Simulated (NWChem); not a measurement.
**Energy and gradient calculation of C4H4F2**

System: C4H4F2, SMILES C=CC=C(F)F.
Method: HF/3-21G, RHF (NWChem 7.3.0).

The geometry comes from this level: PBE0-D4/def2-TZVP.

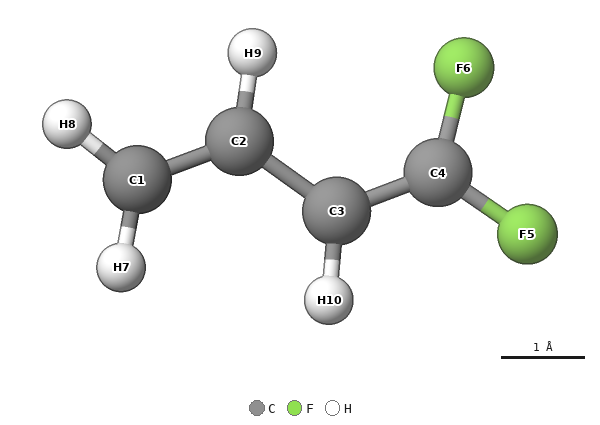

Figure 1. The structure (ball-and-stick view, seen on its broad side; atoms are numbered from 1 in the order of the input). Bond lengths as drawn: C–C 1.33 to 1.44 Å, C–F 1.31 Å and C–H 1.08 to 1.09 Å.

Input file
```python
from ase.io import read
from ase.calculators.nwchem import NWChem

atoms = read('nw.xyz')

calc = NWChem(
    label='nw',
    theory='scf',
    memory='2200 mb',
    basis='3-21G',
    basispar='spherical bse',
    scf={'nopen': '0', 'rhf': None, 'thresh': '1e-08', 'maxiter': '80'},
)
atoms.calc = calc

forces = atoms.get_forces()
print(f"energy = {atoms.get_potential_energy():.6f} eV")
print("forces (eV/A):")
for s, f in zip(atoms.symbols, forces):
    print(f"{s:2s} {f[0]:10.5f} {f[1]:10.5f} {f[2]:10.5f}")
print("dipole (e A):", atoms.get_dipole_moment().round(4))
```

File nw.xyz
```
10

C      0.298500    -1.765300     0.576200
C      0.012400    -0.464300     0.588700
C      0.021500     0.373700    -0.588300
C     -0.263700     1.667600    -0.569000
F     -0.261900     2.448400    -1.623700
F     -0.588500     2.357300     0.500300
H      0.560800    -2.281000    -0.341500
H      0.278400    -2.352800     1.485100
H     -0.245900     0.016200     1.527700
H      0.271400    -0.050900    -1.552600
```

File nw.nwi
```
title "nw"

permanent_dir nw

scratch_dir nw

start nw

geometry units angstrom nocenter noautosym noautoz
  C  2.9849999999999999e-01 -1.7653000000000001e+00 5.7620000000000005e-01
  C  1.2400000000000000e-02 -4.6429999999999999e-01 5.8870000000000000e-01
  C  2.1499999999999998e-02 3.7369999999999998e-01 -5.8830000000000005e-01
  C  -2.6369999999999999e-01 1.6676000000000000e+00 -5.6899999999999995e-01
  F  -2.6190000000000002e-01 2.4483999999999999e+00 -1.6236999999999999e+00
  F  -5.8850000000000002e-01 2.3573000000000000e+00 5.0029999999999997e-01
  H  5.6079999999999997e-01 -2.2810000000000001e+00 -3.4150000000000003e-01
  H  2.7839999999999998e-01 -2.3527999999999998e+00 1.4851000000000001e+00
  H  -2.4590000000000001e-01 1.6199999999999999e-02 1.5277000000000001e+00
  H  2.7139999999999997e-01 -5.0900000000000001e-02 -1.5526000000000000e+00
end

memory 2200 mb

basis spherical bse noprint
   * library 3-21G
end

scf
  nopen 0
  rhf
  thresh 1e-08
  maxiter 80
end

task scf gradient
```

Launch command:
```bash
export ASE_NWCHEM_COMMAND="nwchem PREFIX.nwi > PREFIX.nwo"
python run.py
```

Output
```
energy = -9543.140386 eV
forces (eV/A):
C    -0.09436    0.44069   -0.01419
C     0.04494   -0.77272    0.75158
C    -0.14712    1.31584   -0.85006
C     0.55767   -2.55419   -0.00854
F     0.01733    0.67085   -1.00345
F    -0.28920    0.52754    1.06876
H    -0.09544    0.15617    0.37816
H     0.01584    0.20394   -0.36957
H     0.10140   -0.16219   -0.40037
H    -0.11112    0.17406    0.44768
dipole (e A): [ 0.0708 -0.3306  0.0076]
```

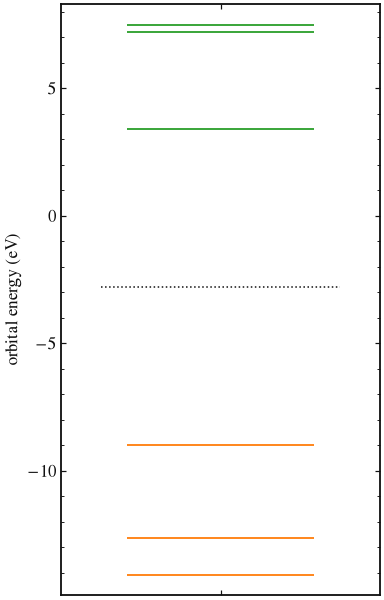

Figure 2. Orbital energies near the frontier; the dotted line parts filled from empty levels, and levels within 0.02 eV of each other stand side by side. Highest filled −8.98 eV, lowest empty 3.38 eV, 12.36 eV apart.

Results in brief

| quantity | value |
| --- | --- |
| outcome | converged |
| total energy | −350.703943 hartree |
| basis functions | 62 |
| largest force | 2.614 eV/Å |
| HOMO | −8.98 eV |
| LUMO | 3.38 eV |
| dipole moment | 1.62 D |
| hardware | 1 thread of Intel Xeon @ 2.90GHz (Ice Lake), 16 GiB of memory available, shared host |
| wall time | 4.2 s |
| peak memory | 0.098 GiB |
